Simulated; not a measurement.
Hf2O3

```xyz
10
Lattice="-0.0007 5.0065 -0.0941 -5.1169 0.0007 -0.0012 0.0012 -0.0941 5.1005" Properties=species:S:1:pos:R:3 pbc="T T T"
Hf   -3.8209    0.0368    0.0406
Hf   -3.8614    2.4845    2.4445
Hf   -1.2954   -0.0126    2.5922
Hf   -1.2559    2.4357    4.9959
O    -2.3263    3.6276    1.3378
O    -2.7909    3.5818    3.8877
O    -0.2776    1.2267    1.3162
O    -4.8398    1.1786    3.8650
O    -4.8629    3.6922    1.0773
O    -0.2546    3.6420    3.6280
```

Space group Pc; a generated structure, not necessarily the stable one.

Method: DFT PBE, scalar-relativistic, plane waves, PAW.

### Predict the valence pseudo-density and electron localisation function between the atoms.

Hf–O (2.05 Å): ρ at the midpoint is about 0.87 e/Å³; the ELF peaks at about 0.85 in the valence shell of O, 0.6 Å from its nucleus, and drops to about 0.20 between the two atoms: no shared electron pair shows on this line.
Hf–O (2.08 Å): ρ at the midpoint is about 0.78 e/Å³; the ELF peaks at about 0.85 in the valence shell of O, 0.6 Å from its nucleus, and drops to about 0.20 between the two atoms; no shared electron pair shows on this line.
Hf–O (2.16 Å): the density is about 0.62 e/Å³ at the midpoint; the ELF peaks at about 0.85 in the valence shell of O, 0.6 Å from its nucleus, and drops to about 0.15 between the two atoms (no localised pair shows between them).
Hf–O (2.21 Å): the density is about 0.54 e/Å³ at the midpoint; the ELF peaks at about 0.85 in the valence shell of O, 0.6 Å from its nucleus, and drops to about 0.15 between the two atoms: no localised pair shows between them.

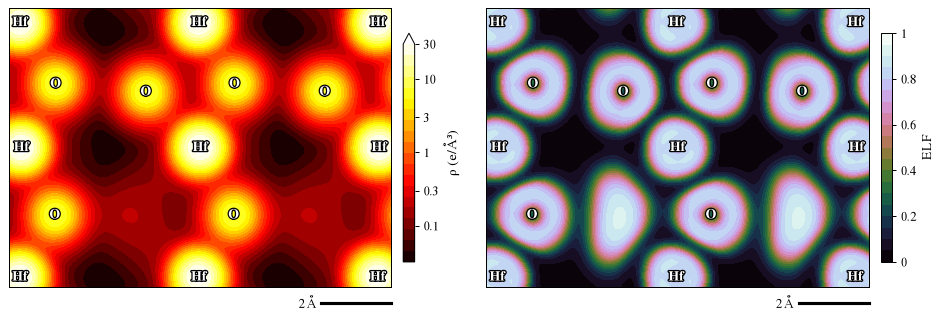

Computed valence pseudo-density and electron localisation function on the (101) plane of the conventional cell, in this order. 

Timing: the PBE cell relaxation behind this (10 atoms in its input) took 34 min on 4 threads of Arm Neoverse N1, with a peak memory of 1.7 GiB. The command was `dft run input.yaml --threads 4 --pin off --max-ram 8192MiB --backend cpu --events-out ev --progress --plain --runs-dir out`. The host was shared with other jobs. The program was a development build.
